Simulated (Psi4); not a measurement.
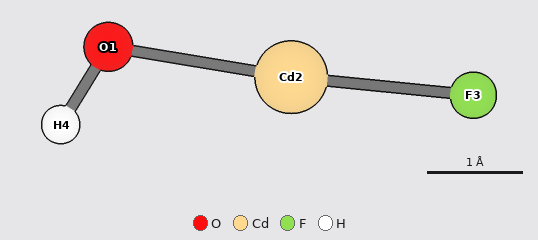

*The input geometry (ball-and-stick view, seen on its broad side; atoms are numbered from 1 in the order of the input). Sticks mark near contacts.*

## Field calculation of CdHOF

The run: field calculation of CdHOF, SMILES [OH][Cd][F]. Method and program: M06/LANL2DZ, RKS, core potentials LANL2DZ, in an applied electric field (Psi4 1.11).

The geometry comes from this level: PBE0-D4/def2-TZVP.

### Input (job.inp)
```
memory 1.6 GB

molecule molecule1 {
  0 1
  O     -1.61703864     1.33528048    -1.50592275
  Cd     1.08130129    -0.37057529     0.34241837
  F      3.90322931    -1.93980387     2.03051072
  H     -3.26280113     0.86114819    -0.90555676
  units au
  symmetry c1
  no_reorient
  no_com
}

set globals {
  basis LANL2DZ
  reference rks
  scf_type df
  perturb_h true
  perturb_with dipole
  perturb_dipole [-0.0, -0.0, -0.002]
}

e, wfn = energy('m06', return_wfn=True)
```

Run on 1 thread of AMD EPYC (Zen 3), 176 GiB of memory available, shared host.

Run as:
```bash
psi4 -i job.inp -o job.out -n 1
```

### The program's output
```
Psi4 1.11 release

   => Loading Basis Set <=

    Name: LANL2DZ
    Role: ORBITAL
    Keyword: BASIS

    !!!  WARNING: ECP capability is in beta. Please check occupations closely.  !!!

         ---------------------------------------------------------
                                   SCF
                              RKS Reference
                        1 Threads,   1525 MiB Core
         ---------------------------------------------------------

  ==> Geometry <==

    Molecular point group: c1
    Full point group: C1

    Geometry (in Bohr), charge = 0, multiplicity = 1:

       Center              X                  Y                   Z               Mass
    ------------   -----------------  -----------------  -----------------  -----------------
         O           -1.617038640000     1.335280480000    -1.505922750000    15.994914619570
         CD           1.081301290000    -0.370575290000     0.342418370000   113.903365090000
         F            3.903229310000    -1.939803870000     2.030510720000    18.998403162730
         H           -3.262801130000     0.861148190000    -0.905556760000     1.007825032230

  Running in c1 symmetry.

  Rotational constants: A =      4.24388  B =      0.08525  C =      0.08357 [cm^-1]
  Rotational constants: A = 127228.40011  B =   2555.62166  C =   2505.39992 [MHz]
  Nuclear repulsion =   73.534441139536440

  Charge       = 0
  Multiplicity = 1
  Electrons    = 30
  Nalpha       = 15
  Nbeta        = 15

  ==> Algorithm <==

  SCF Algorithm Type is DF.
  DIIS enabled.
  MOM disabled.
  Fractional occupation disabled.
  Guess Type is SAD.
  Energy threshold   = 1.00e-06
  Density threshold  = 1.00e-06
  Integral threshold = 1.00e-12

  ==> Primary Basis <==

  Basis Set: LANL2DZ
    Blend: LANL2DZ
    Number of shells: 18
    Number of basis functions: 40
    Number of Cartesian functions: 40
    Spherical Harmonics?: false
    Max angular momentum: 2

  Core potential: LANL2DZ
    Number of shells: 4
    Number of ECP primitives: 22
    Number of ECP core electrons: 36
    Max angular momentum: 3

  ==> DFT Potential <==

   => LibXC <=

    Version 7.1.2

   => Composite Functional: M06 <=

    Deriv               =              1
    GGA                 =           TRUE
    Meta                =           TRUE

    Exchange Hybrid     =           TRUE
    MP2 Hybrid          =          FALSE

   => Exchange Functionals <=

    1.0000   XC_HYB_MGGA_X_M06

   => Exact (HF) Exchange <=

    0.2700               HF

   => Correlation Functionals <=

    1.0000    XC_MGGA_C_M06

   => LibXC Density Thresholds  <==

    XC_MGGA_C_M06:  1.00E-12
    XC_HYB_MGGA_X_M06:  1.00E-15

   => Molecular Quadrature <=

    Radial Scheme          =       TREUTLER
    Pruning Scheme         =           NONE
    Nuclear Scheme         =       TREUTLER

    Blocking Scheme        =         OCTREE
    BS radius alpha        =              1
    Pruning alpha          =              1
    Radial Points          =             75
    Spherical Points       =            302
    Total Points           =          87518
    Total Blocks           =            711
    Max Points             =            255
    Max Functions          =             39
    Weights Tolerance      =       1.00E-15

   => Loading Basis Set <=

    Name: (LANL2DZ AUX)
    Role: JKFIT
    Keyword: DF_BASIS_SCF

  ==> Integral Setup <==

  DFHelper Memory: AOs need 0.011 GiB; user supplied 0.900 GiB.
  SCF_SUBTYPE=INCORE selected. In-core MEM_DF algorithm will be used.
  Using in-core AOs.

  ==> MemDFJK: Density-Fitted J/K Matrices <==

    J tasked:                   Yes
    K tasked:                   Yes
    wK tasked:                   No
    Memory [MiB]:               921
    Algorithm:                 Core
    Schwarz Cutoff:           1E-12
    Mask sparsity (%):       1.3750
    Fitting Condition:        1E-10

   => Auxiliary Basis Set <=

  Basis Set: (LANL2DZ AUX)
    Blend: DEF2-UNIVERSAL-JKFIT
    Number of shells: 105
    Number of basis functions: 590
    Number of Cartesian functions: 590
    Spherical Harmonics?: false
    Max angular momentum: 6

  Cached 100.0% of DFT collocation blocks in 0.218 [GiB].

  Perturbing V by -0.002000 mu(z).
  Minimum eigenvalue in the overlap matrix is 7.7034727321E-03.
  Reciprocal condition number of the overlap matrix is 1.6863429639E-03.
    Using symmetric orthogonalization.

  ==> Pre-Iterations <==

  SCF Guess: Superposition of Atomic Densities via on-the-fly atomic UHF (no occupation information).

   -------------------------
    Irrep   Nso     Nmo
   -------------------------
     A         40      40
   -------------------------
    Total      40      40
   -------------------------

  ==> Iterations <==

                           Total Energy        Delta E     RMS |[F,P]|

   @DF-RKS iter SAD:  -222.80712871841524   -2.22807e+02   0.00000e+00
   @DF-RKS iter   1:  -223.31655115920313   -5.09422e-01   2.25745e-02 DIIS/ADIIS
   @DF-RKS iter   2:  -220.88697465548680    2.42958e+00   5.57564e-02 DIIS/ADIIS
   @DF-RKS iter   3:  -223.57587899541005   -2.68890e+00   1.28933e-02 DIIS/ADIIS
   @DF-RKS iter   4:  -223.64425031208472   -6.83713e-02   7.18873e-03 DIIS/ADIIS
   @DF-RKS iter   5:  -223.67662295456998   -3.23726e-02   3.55975e-04 DIIS/ADIIS
   @DF-RKS iter   6:  -223.67670079446779   -7.78399e-05   1.61475e-04 DIIS/ADIIS
   @DF-RKS iter   7:  -223.67671506653883   -1.42721e-05   4.29893e-05 DIIS
   @DF-RKS iter   8:  -223.67671627505760   -1.20852e-06   6.85275e-06 DIIS
   @DF-RKS iter   9:  -223.67671630893869   -3.38811e-08   4.69805e-07 DIIS
  Energy and wave function converged.

  ==> Post-Iterations <==

   Electrons on quadrature grid:
      Ntotal   =   30.0000080548 ; deviation = 8.055e-06

    Orbital Energies [Eh]
    ---------------------

    Doubly Occupied:

       1A    -24.699886     2A    -19.201551     3A     -1.111024
       4A     -0.990422     5A     -0.683068     6A     -0.677890
       7A     -0.677272     8A     -0.673089     9A     -0.673077
      10A     -0.453671    11A     -0.376132    12A     -0.351227
      13A     -0.350437    14A     -0.324021    15A     -0.301659

    Virtual:

      16A     -0.072368    17A     -0.025205    18A     -0.017432
      19A      0.030742    20A      0.124866    21A      0.135907
      22A      0.173218    23A      0.193205    24A      0.322305
      25A      0.538921    26A      0.539889    27A      0.569878
      28A      0.582503    29A      0.705840    30A      0.758061
      31A      0.882125    32A      0.941804    33A      0.980539
      34A      0.992641    35A      1.043316    36A      1.068930
      37A      1.729465    38A      2.026873    39A      3.004439
      40A     19.648515

    Final Occupation by Irrep:
              A
    DOCC [    15 ]
    NA   [    15 ]
    NB   [    15 ]

  @DF-RKS Final Energy:  -223.67671630893869

   => Energetics <=

    Nuclear Repulsion Energy =             73.5344411395364403
    One-Electron Energy =                -477.0743141834083758
    Two-Electron Energy =                 199.3818272121085897
    DFT Exchange-Correlation Energy =     -19.5186704771753519
    Empirical Dispersion Energy =           0.0000000000000000
    VV10 Nonlocal Energy =                  0.0000000000000000
    Total Energy =                       -223.6767163089386941

Computation Completed

Properties will be evaluated at   0.000000,   0.000000,   0.000000 [a0]

Properties computed using the SCF density matrix

 Multipole Moments:

 ------------------------------------------------------------------------------------
     Multipole            Electronic (a.u.)      Nuclear  (a.u.)        Total (a.u.)
 ------------------------------------------------------------------------------------

 L = 1.  Multiply by 2.5417464519 to convert [e a0] to [Debye]
 Dipole X            :        -32.8162284           31.9055690           -0.9106594
 Dipole Y            :         10.2990708          -10.3617463           -0.0626755
 Dipole Z            :         -9.2874905            9.4306782            0.1431877
 Magnitude           :                                                    0.9239759

 ------------------------------------------------------------------------------------

	total time  =          6 seconds =       0.10 minutes

    Psi4 run time: 0:00:05.45
```

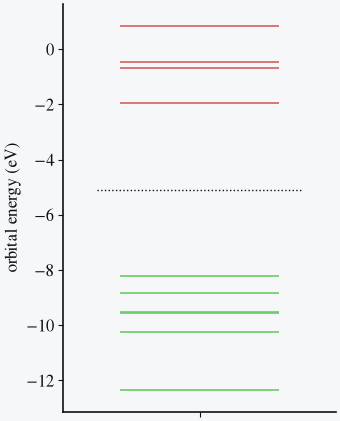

*Orbital energies near the frontier; the dotted line parts filled from empty levels, and levels within 0.02 eV of each other stand side by side.*

Highest filled −8.21 eV, lowest empty −1.97 eV, 6.24 eV apart.

### Key numbers

- outcome: converged
- total energy: −223.676716 hartree
- basis functions: 40
- HOMO: −8.21 eV
- LUMO: −1.97 eV
- dipole moment: 2.35 D
- wall time: 7.2 s
- peak memory: 0.43 GiB
